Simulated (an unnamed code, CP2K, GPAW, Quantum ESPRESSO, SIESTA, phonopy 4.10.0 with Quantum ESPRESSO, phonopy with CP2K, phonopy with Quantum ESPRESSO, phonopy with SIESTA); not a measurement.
# Sr2C (Fm-3m): zone-centre modes from displaced atoms

Is this structure of Sr2C (Fm-3m) stable at the zone centre, and do the programs agree?

Calculated with Quantum ESPRESSO 7.5; DFT LDA, scalar-relativistic, plane waves, JTH PAW pseudopotentials (first level).

The structure was built from a prototype and need not be the compound's stable phase.

**1. The structure**

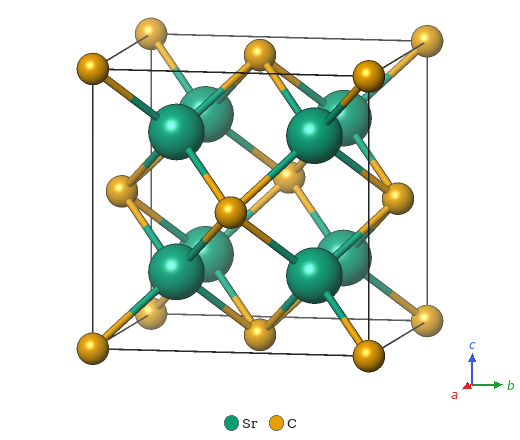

Start, viewed slightly off an axis; strontium teal, carbon orange. This picture shows the conventional cell, with its axes. Some periodic images of atoms are drawn too.

**2. A probe with smearing**

A cheap run with smearing and empty bands tells whether the crystal has a gap, which sets the smearing width and the k meshes later on.

This step: DFT LDA, scalar-relativistic, plane waves, PAW; PAW set soft_1 (unnamed code).

Contents of input.yaml:

```yaml
crystal:
  lattice:
    - [0.0, 3.62562, 3.62562]
    - [3.62562, 0.0, 3.62562]
    - [3.62562, 3.62562, 0.0]
  atoms:
    - { symbol: Sr, position: [0.25, 0.25, 0.25] }
    - { symbol: Sr, position: [0.75, 0.75, 0.75] }
    - { symbol: C, position: [0.0, 0.0, 0.0] }
kpoints:
  mp_grid: { grid: [4, 4, 4] }
hamiltonian:
  xc: lda
  pseudopotentials: { kind: paw, paw: { folder: soft_1 }, xc_functional: pbe }
scf:
  occupations: { method: gaussian, width: 0.1 }
output:
  forces: true
  stress: true
  eigenvalues: true
```

Launch:

```sh
dft run input.yaml --threads 4 --pin off --max-ram 9216MiB --backend cpu --events-out ev --progress --plain --runs-dir out
```

Numbers of over 12 decimals in the logs are rounded to 6 here.

The log of the run:

```text
Engine: dft, x86_64-unknown-linux-gnu
Pseudopotentials: kind: paw
Pseudopotential: Sr, paw, valence charge 10, recommended cutoff 420 eV (normal), soft_1/Sr.paw
Pseudopotential: C, paw, valence charge 4, recommended cutoff 420 eV (normal), soft_1/C.paw
Functional definition: SPW92
  exchange = slater_x
  correlation = pw_c
Crystal: 3 atoms, lattice volume = 95.318 Å³
Basis set: ecut = 420 eV, 1837 PW (Γ)
Bands: 16, of which v1, the nominal top of the filled ones, is band 12 counted from 1 (11 counted from 0)
Symmetry: 48 space group operations
Space group: Fm-3m (ITA 225), of the structure as read, at distance tolerance 4.6e-5 Å
k-points: 8 of 64
Non-local potential: Sr, projectors of the file, l = 0: 3, l = 1: 2, l = 2: 2
Non-local potential: C, projectors of the file, l = 0: 2, l = 1: 2, l = 2: 1
PAW form: soft (Blöchl's): semilocal exchange-correlation on the pseudo side does not see the compensation charge
[...]
E_ewald      = -1327.109041
  E_core_change = 0.651102  (= ΣΔE_core)
  E_smearing   = -0.005366  (= −TS)
  E_closure    = 0.000000  (closes the sum)
  Σ components = -7129.296054   (vs F -7129.296054, Δ=0.00e0)
--- Forces (eV/Å), atoms counted from 1 ---
  atom   1  Sr     0.00000000    -0.00000000    -0.00000000
  atom   2  Sr     0.00000000    -0.00000000     0.00000000
  atom   3  C     -0.00000000    -0.00000000    -0.00000000
  max |Σ_I F_I| component: 1.11e-16 eV/Å
--- Stress (GPa, compression-positive) ---
       -7.631413       0.000000       0.000000
        0.000000      -7.631413       0.000000
        0.000000      -0.000000      -7.631413
  P = ⅓ Tr σ = -7.6314 GPa (-76.314 kbar)
--- Band table (eV; the first three rows and the last of 8) ---
  k-point 0: bands = [... 8 lower, -1.8444, 5.0032, 5.0032, 5.0032, 5.2779, 7.2374, 7.2374, 10.1818]
  k-point 1: bands = [... 8 lower, -1.6717, 4.2283, 5.2454, 5.2454, 7.0796, 7.5848, 7.5848, 8.9513]
  k-point 2: bands = [... 8 lower, -1.5076, 4.2832, 5.5235, 5.5235, 7.8215, 8.1163, 8.2530, 8.2530]
  k-point 7: bands = [... 8 lower, -1.4306, 4.8233, 4.8233, 5.7794, 6.2137, 8.1762, 8.1762, 9.2815]
[key lines of the parts left out:]
SCF converged after 7 iterations
Free energy (F): -7129.296054 eV
Fermi energy:    5.924792 eV
```

Elapsed: 0.5 s, on 4 threads of Intel Xeon at 2.70GHz, shared host; peak memory 0.32 GiB.

Numbers from this step:

- pressure: -7.631 GPa
- volume per atom: 31.77 Å³
- gap on the k-mesh: 0 eV

No gap opens on this mesh, so smearing is kept; the start stands at -7.6 GPa.

**3. Relaxing the cell, Quantum ESPRESSO LDA**

A level has its own equilibrium cell, which is sought here; levels that aren't relaxed below take the first one's cell. Plane waves with JTH PAW potentials: the basis doesn't move with the atoms and converges with the cutoff.

This step: DFT LDA, scalar-relativistic, plane waves, JTH PAW pseudopotentials (Quantum ESPRESSO 7.5).

Contents of relax.py:

```python
import os
import numpy as np
from ase.io import read, write
from ase.calculators.espresso import Espresso, EspressoProfile
from ase.constraints import FixSymmetry
from ase.optimize import BFGS
from ase.filters import FrechetCellFilter

def calculator(label):
    return Espresso(profile=EspressoProfile(command='mpirun -n 4 pw.x -nk 4', pseudo_dir=os.path.abspath('pseudo')), directory=label,
                    pseudopotentials={'Sr': 'Sr.upf', 'C': 'C.upf'}, kpts=(10, 10, 10),
                    input_data=dict(ecutwfc=68.0, ecutrho=340.0, occupations='smearing', smearing='fd', degauss=0.00735, conv_thr=1e-10,
                                    mixing_beta=0.7, electron_maxstep=200, tprnfor=True, tstress=True, disk_io='none'))

atoms = read('POSCAR')
atoms.set_constraint(FixSymmetry(atoms, symprec=1e-3))
atoms.calc = calculator('relax')
opt = BFGS(FrechetCellFilter(atoms), trajectory='relax.traj')
if not opt.run(fmax=0.002, steps=80):
    raise RuntimeError('relaxation not converged')
print('cell', atoms.cell.cellpar().round(4), 'volume per atom', round(atoms.get_volume() / len(atoms), 4))
```

Contents of POSCAR:

```
Sr C 
 1.0000000000000000
     0.0000000000000000    3.6256200000000001    3.6256200000000001
     3.6256200000000001    0.0000000000000000    3.6256200000000001
     3.6256200000000001    3.6256200000000001    0.0000000000000000
 Sr  C  
   2   1
Direct
  0.2500000000000000  0.2500000000000000  0.2500000000000000
  0.7500000000000000  0.7500000000000000  0.7500000000000000
  0.0000000000000000  0.0000000000000000 -0.0000000000000000
```

Launch:

```sh
python relax.py
```

The log of the run:

```text
[clock times left out]
Step          Energy          fmax
BFGS:    0    -7118.892771        1.526244
BFGS:    1    -7118.990077        1.450512
BFGS:    2    -7119.613796        0.573832
BFGS:    3    -7119.692150        0.205551
BFGS:    4    -7119.701740        0.019906
BFGS:    5    -7119.701826        0.000635
cell [ 4.6067  4.6067  4.6067 60.     60.     60.    ] volume per atom 23.0433
```

Relaxation path:

| step | energy less that of the first step (eV) | volume (Å³) |
| --- | --- | --- |
| 1 | 0.0000 | 95.32 |
| 2 | -0.0973 | 93.26 |
| 3 | -0.7210 | 76.36 |
| 4 | -0.7994 | 66.99 |
| 5 | -0.8090 | 69.34 |
| 6 | -0.8091 | 69.13 |

| conventional cell, symmetrised | before | after | change |
| --- | --- | --- | --- |
| a (Å) | 7.251 | 6.515 | -10.2 % |
| b (Å) | 7.251 | 6.515 | -10.2 % |
| c (Å) | 7.251 | 6.515 | -10.2 % |
| volume (Å³/atom) | 31.77 | 23.04 | -27.5 % |

Final coordinates:

```
Sr C
1.0
     0.00000    3.25746    3.25746
     3.25746    0.00000    3.25746
     3.25746    3.25746    0.00000
Sr C
2 1
Direct
  0.25000 0.25000 0.25000
  0.75000 0.75000 0.75000
  0.00000 0.00000 0.00000
```

Worked out from the results:

- volume per atom: 23.04 Å³

The cutoff is raised for this step, since the stress converges more slowly than the forces and a low one would shrink the cell.

**4. Displaced cells, Quantum ESPRESSO LDA (own cell)**

At the zone centre all cells move alike, so single atoms of the unit cell are moved, by 0.01 Å along the few directions that symmetry leaves unlike.

Contents of forces.py:

```python
import os
import numpy as np
from ase.io import read, write
from ase.calculators.espresso import Espresso, EspressoProfile
from glob import glob

def calculator(label):
    return Espresso(profile=EspressoProfile(command='mpirun -n 4 pw.x -nk 4', pseudo_dir=os.path.abspath('pseudo')), directory=label,
                    pseudopotentials={'Sr': 'Sr.upf', 'C': 'C.upf'}, kpts=(10, 10, 10),
                    input_data=dict(ecutwfc=50.0, ecutrho=250.0, occupations='smearing', smearing='fd', degauss=0.00735, conv_thr=1e-10,
                                    mixing_beta=0.7, electron_maxstep=200, tprnfor=True, tstress=False, disk_io='none'))

forces = []
for name in sorted(glob('POSCAR-*')):
    atoms = read(name, format='vasp')
    atoms.calc = calculator(name.replace('POSCAR', 'disp'))
    forces.append(atoms.get_forces())
    print(name, 'energy', round(atoms.get_potential_energy(), 6), 'eV  largest force', round(float(abs(forces[-1]).max()), 5), 'eV/A', flush=True)
np.save('forces.npy', np.array(forces))
```

Contents of POSCAR:

```
Sr C 
 1.0000000000000000
     0.0000000000000000    3.2574558999999996    3.2574559000000001
     3.2574559000000001    0.0000000000000000    3.2574559000000001
     3.2574559000000001    3.2574558999999996    0.0000000000000000
 Sr  C  
   2   1
Direct
  0.2499999999999999  0.2500000000000001  0.2500000000000000
  0.7499999999999998  0.7500000000000002  0.7499999999999999
  0.0000000000000000  0.0000000000000000  0.0000000000000000
```

Contents of displace.py:

```python
import phonopy
from phonopy.interface.calculator import read_crystal_structure, write_supercells_with_displacements

cell, info = read_crystal_structure('POSCAR', interface_mode='vasp')
ph = phonopy.Phonopy(cell, supercell_matrix=[1, 1, 1], primitive_matrix='P')
ph.generate_displacements(distance=0.01)
write_supercells_with_displacements('vasp', ph.supercell, ph.supercells_with_displacements)
ph.save('phonopy_disp.yaml')
print(len(ph.supercells_with_displacements), 'displaced supercells of', len(ph.supercell), 'atoms')
```

Launch:

```sh
python displace.py
python forces.py
```

The log of the run:

```text
POSCAR-001 energy -7119.697022 eV  largest force 0.02307 eV/A
POSCAR-002 energy -7119.69706 eV  largest force 0.01765 eV/A
```

The largest force components lie between 0.018 and 0.023 eV/Å. The forces are taken at 50 Ry, well under the cutoff of the relaxation, so they carry a larger basis error.

**5. Force constants by phonopy, Quantum ESPRESSO LDA (own cell)**

Forces over shifts give the constants, symmetry fills in the rest, and the drift of the forces is removed so that the acoustic modes vanish at Γ.

Contents of phonons.py:

```python
import numpy as np
import phonopy

ph = phonopy.load('phonopy_disp.yaml', produce_fc=False, is_nac=False)
f = np.load('forces.npy')
ph.forces = f - f.mean(axis=1, keepdims=True)
ph.produce_force_constants()
ph.symmetrize_force_constants()
ph.run_qpoints([[0, 0, 0]])
print('THz', np.round(ph.qpoints.frequencies[0], 3))
ph.set_irreps([0, 0, 0], degeneracy_tolerance=0.05)
ph.show_irreps()
```

Launch:

```sh
python phonons.py
```

The log of the run:

```text
THz [-0.    -0.     0.     3.837  3.837  3.837  7.366  7.366  7.366]

-------------------------------
  Irreducible representations
-------------------------------
q-point: [0. 0. 0.]
Point group: m-3m
Point group at q-point: m-3m

Original rotation matrices:

     1         2         3         4         5         6
 --------  --------  --------  --------  --------  --------
  1  0  0  -1  0  0   1  1  1  -1 -1 -1   0  1  0   0 -1  0
  0  1  0   0 -1  0   0  0 -1   0  0  1   1  0  0  -1  0  0
  0  0  1   0  0 -1  -1  0  0   1  0  0  -1 -1 -1   1  1  1

     7         8         9        10        11        12
 --------  --------  --------  --------  --------  --------
  0  0 -1   0  0  1  -1 -1 -1   1  1  1   0 -1  0   0  1  0
  1  1  1  -1 -1 -1   0  0  1   0  0 -1  -1  0  0   1  0  0
  0 -1  0   0  1  0   0  1  0   0 -1  0   0  0 -1   0  0  1

    13        14        15        16        17        18
 --------  --------  --------  --------  --------  --------
  0  0  1   0  0 -1  -1  0  0   1  0  0   0  0  1   0  0 -1
 -1 -1 -1   1  1  1   0 -1  0   0  1  0   1  0  0  -1  0  0
  1  0  0  -1  0  0   1  1  1  -1 -1 -1   0  1  0   0 -1  0

    19        20        21        22        23        24
 --------  --------  --------  --------  --------  --------
 -1  0  0   1  0  0  -1 -1 -1   1  1  1   0 -1  0   0  1  0
  1  1  1  -1 -1 -1   0  1  0   0 -1  0   0  0 -1   0  0  1
  0  0 -1   0  0  1   1  0  0  -1  0  0   1  1  1  -1 -1 -1

    25        26        27        28        29        30
 --------  --------  --------  --------  --------  --------
  0  1  0   0 -1  0   0  0 -1   0  0  1   1  0  0  -1  0  0
 -1 -1 -1   1  1  1   0 -1  0   0  1  0   0  0  1   0  0 -1
  0  0  1   0  0 -1  -1  0  0   1  0  0  -1 -1 -1   1  1  1

    31        32        33        34        35        36
 --------  --------  --------  --------  --------  --------
  1  1  1  -1 -1 -1   0  1  0   0 -1  0   0  0 -1   0  0  1
[...]
37        38        39        40        41        42
 --------  --------  --------  --------  --------  --------
[...]
43        44        45        46        47        48
 --------  --------  --------  --------  --------  --------
[...]
Transformation matrix:

 0.000  0.500  0.500
 0.500  0.000  0.500
 0.500  0.500  0.000

Rotation matrices after transformation matrix:

     E         i        C4        S4       C4^2       sgh
 --------  --------  --------  --------  --------  --------
[...]
C4        S4       C4^2       sgh       C2        sgd
 --------  --------  --------  --------  --------  --------
[...]
C4^2       sgh       C2        sgd       C3        S6
 --------  --------  --------  --------  --------  --------
[...]
C2        sgd       C3        S6        C4        S4
 --------  --------  --------  --------  --------  --------
[...]
C3        S6        C2        sgd       C3        S6
 --------  --------  --------  --------  --------  --------
[...]
C4        S4        C3        S6        C4        S4
 --------  --------  --------  --------  --------  --------
[...]
0  1  0   0 -1  0   0  0  1   0  0 -1   0  0  1   0  0 -1
  1  0  0  -1  0  0   1  0  0  -1  0  0   0 -1  0   0  1  0

    C3        S6        C2        sgd       C3        S6
 --------  --------  --------  --------  --------  --------
  0 -1  0   0  1  0  -1  0  0   1  0  0   0 -1  0   0  1  0
  0  0  1   0  0 -1   0  0  1   0  0 -1   0  0 -1   0  0  1
 -1  0  0   1  0  0   0  1  0   0 -1  0   1  0  0  -1  0  0

    C2        sgd       C3        S6        C4        S4
 --------  --------  --------  --------  --------  --------
 -1  0  0   1  0  0   0  1  0   0 -1  0   1  0  0  -1  0  0
  0  0 -1   0  0  1   0  0 -1   0  0  1   0  0 -1   0  0  1
  0 -1  0   0  1  0  -1  0  0   1  0  0   0  1  0   0 -1  0

Character table:

  1 (  -0.000): T1u
    ( 3,   0.0) ( 3, 180.0) ( 1,   0.0) ( 1, 180.0) ( 1, 180.0) ( 1,   0.0)
    ( 1,   0.0) ( 1, 180.0) ( 1, 180.0) ( 1,   0.0) ( 1, 180.0) ( 1,   0.0)
    ( 1, 180.0) ( 1,   0.0) ( 1, 180.0) ( 1,   0.0) ( 0,   0.0) ( 0,   0.0)
    ( 1, 180.0) ( 1,   0.0) ( 0,   0.0) ( 0,   0.0) ( 1,   0.0) ( 1, 180.0)
    ( 0,   0.0) ( 0,   0.0) ( 1, 180.0) ( 1,   0.0) ( 0,   0.0) ( 0,   0.0)
    ( 1,   0.0) ( 1, 180.0) ( 0,   0.0) ( 0,   0.0) ( 1,   0.0) ( 1, 180.0)
    ( 0,   0.0) ( 0,   0.0) ( 1, 180.0) ( 1,   0.0) ( 0,   0.0) ( 0,   0.0)
    ( 1, 180.0) ( 1,   0.0) ( 0,   0.0) ( 0,   0.0) ( 1,   0.0) ( 1, 180.0)

  4 (   3.837): T2g
    ( 3,   0.0) ( 3,   0.0) ( 1, 180.0) ( 1, 180.0) ( 1, 180.0) ( 1, 180.0)
    ( 1, 180.0) ( 1, 180.0) ( 1, 180.0) ( 1, 180.0) ( 1,   0.0) ( 1,   0.0)
    ( 1, 180.0) ( 1, 180.0) ( 1,   0.0) ( 1,   0.0) ( 0,   0.0) ( 0,   0.0)
    ( 1,   0.0) ( 1,   0.0) ( 0,   0.0) ( 0,   0.0) ( 1, 180.0) ( 1, 180.0)
    ( 0,   0.0) ( 0,   0.0) ( 1,   0.0) ( 1,   0.0) ( 0,   0.0) ( 0,   0.0)
    ( 1, 180.0) ( 1, 180.0) ( 0,   0.0) ( 0,   0.0) ( 1, 180.0) ( 1, 180.0)
    ( 0,   0.0) ( 0,   0.0) ( 1,   0.0) ( 1,   0.0) ( 0,   0.0) ( 0,   0.0)
    ( 1,   0.0) ( 1,   0.0) ( 0,   0.0) ( 0,   0.0) ( 1, 180.0) ( 1, 180.0)

  7 (   7.366): T1u
    ( 3,   0.0) ( 3, 180.0) ( 1,   0.0) ( 1, 180.0) ( 1, 180.0) ( 1,   0.0)
    ( 1,   0.0) ( 1, 180.0) ( 1, 180.0) ( 1,   0.0) ( 1, 180.0) ( 1,   0.0)
    ( 1, 180.0) ( 1,   0.0) ( 1, 180.0) ( 1,   0.0) ( 0,   0.0) ( 0,   0.0)
    ( 1, 180.0) ( 1,   0.0) ( 0,   0.0) ( 0,   0.0) ( 1,   0.0) ( 1, 180.0)
    ( 0,   0.0) ( 0,   0.0) ( 1, 180.0) ( 1,   0.0) ( 0,   0.0) ( 0,   0.0)
    ( 1,   0.0) ( 1, 180.0) ( 0,   0.0) ( 0,   0.0) ( 1,   0.0) ( 1, 180.0)
    ( 0,   0.0) ( 0,   0.0) ( 1, 180.0) ( 1,   0.0) ( 0,   0.0) ( 0,   0.0)
    ( 1, 180.0) ( 1,   0.0) ( 0,   0.0) ( 0,   0.0) ( 1,   0.0) ( 1, 180.0)
```

Worked out from the results:

```
highest optical zone-centre mode (no LO-TO term) : 245.7 cm⁻¹
lowest optical zone-centre mode                  : 128.0 cm⁻¹
```

No LO-TO term; unit eigenvectors of the mass-weighted matrix. Modes at Γ, with each element's share of the kinetic energy:

| mode | frequency (cm⁻¹) | symmetry | Sr % | C % |
| --- | --- | --- | --- | --- |
| 1 | 0.0 | T1u | 94 | 6 |
| 2 | 0.0 | T1u | 94 | 6 |
| 3 | 0.0 | T1u | 94 | 6 |
| 4 | 128.0 | T2g | 100 | 0 |
| 5 | 128.0 | T2g | 100 | 0 |
| 6 | 128.0 | T2g | 100 | 0 |
| 7 | 245.7 | T1u | 6 | 94 |
| 8 | 245.7 | T1u | 6 | 94 |
| 9 | 245.7 | T1u | 6 | 94 |

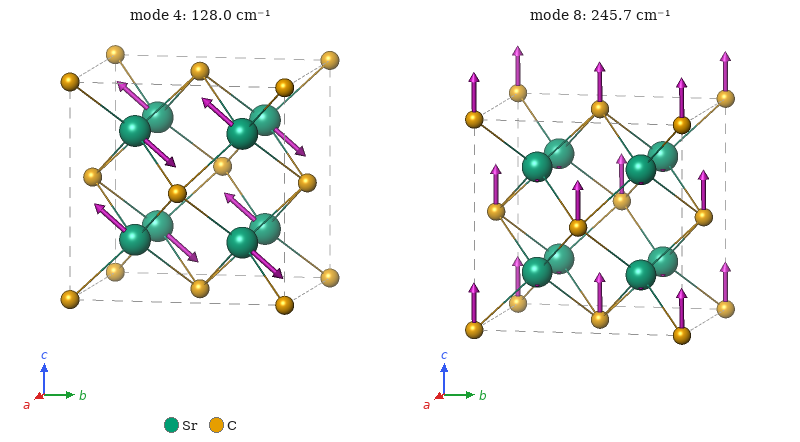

Displacement patterns of modes 4 and 8 at Γ; arrows are exaggerated. Some periodic images of atoms are drawn too.

The lowest optical mode at Γ lies at 128 cm⁻¹.

**6. Displaced cells, SIESTA LDA TZP**

Strictly confined atomic orbitals (TZP) keep the basis small; forces then carry an error of the basis and a ripple from the real-space grid.

This step: DFT LDA, numerical atomic orbitals (TZP), PseudoDojo norm-conserving pseudopotentials converted to PSML (SIESTA 5.4.2).

Contents of forces.py:

```python
import os
import numpy as np
from ase.io import read, write
from ase.units import Rydberg
from ase.calculators.siesta import Siesta
from ase.calculators.siesta.parameters import Species
from glob import glob

def calculator(label):
    return Siesta(label='siesta', directory=label, command='mpirun -n 4 siesta < PREFIX.fdf > PREFIX.out', xc='PW92', basis_set='TZP',
                  energy_shift=0.005 * Rydberg, mesh_cutoff=800 * Rydberg, spin='non-polarized', pseudo_path=os.path.abspath('pseudo'), symlink_pseudos=True,
                  species=[Species(symbol=e, basis_set='TZP', pseudopotential=e + '.psml') for e in ['Sr', 'C']],
                  fdf_arguments={'kgrid.MonkhorstPack': ['12 0 0 0.0', '0 12 0 0.0', '0 0 12 0.0'], 'SCF.DM.Tolerance': 1e-6, 'MaxSCFIterations': 200, 'SCF.MustConverge': True,
                                 'ElectronicTemperature': '0.1 eV', 'SCF.Mixer.Weight': 0.2, 'SCF.Mixer.History': 8, 'Diag.ParallelOverK': True,
                                 'Grid.CellSampling': ['0.5 0.5 0.0', '0.5 0.0 0.5', '0.0 0.5 0.5']})

forces = []
for name in sorted(glob('POSCAR-*')):
    atoms = read(name, format='vasp')
    atoms.calc = calculator(name.replace('POSCAR', 'disp'))
    forces.append(atoms.get_forces())
    print(name, 'energy', round(atoms.get_potential_energy(), 6), 'eV  largest force', round(float(abs(forces[-1]).max()), 5), 'eV/A', flush=True)
np.save('forces.npy', np.array(forces))
```

POSCAR is that of step 4.

displace.py is that of step 4.

Launch:

```sh
python displace.py
python forces.py
```

The log of the run:

```text
POSCAR-001 energy -2023.694911 eV  largest force 0.05709 eV/A
POSCAR-002 energy -2023.695003 eV  largest force 0.04528 eV/A
```

Worked out from the results:

- net force left over, by displaced cell: 5.80e-4, 8.00e-4 eV/Å

The largest force components lie between 0.045 and 0.057 eV/Å.

(Continued in part 2 of 2.)

[Host names and launcher messages were left out of these logs when they were recorded.]

[Logs are printed without paths, hosts, clocks, repeated set-up lines and the standing remarks that a program may print on its own settings, such as how far it seeks lower states.]

[Hosts, paths, dates, database ids (printed as entryN), source tags and the programs' standing remarks are cut or masked in the printed files.]
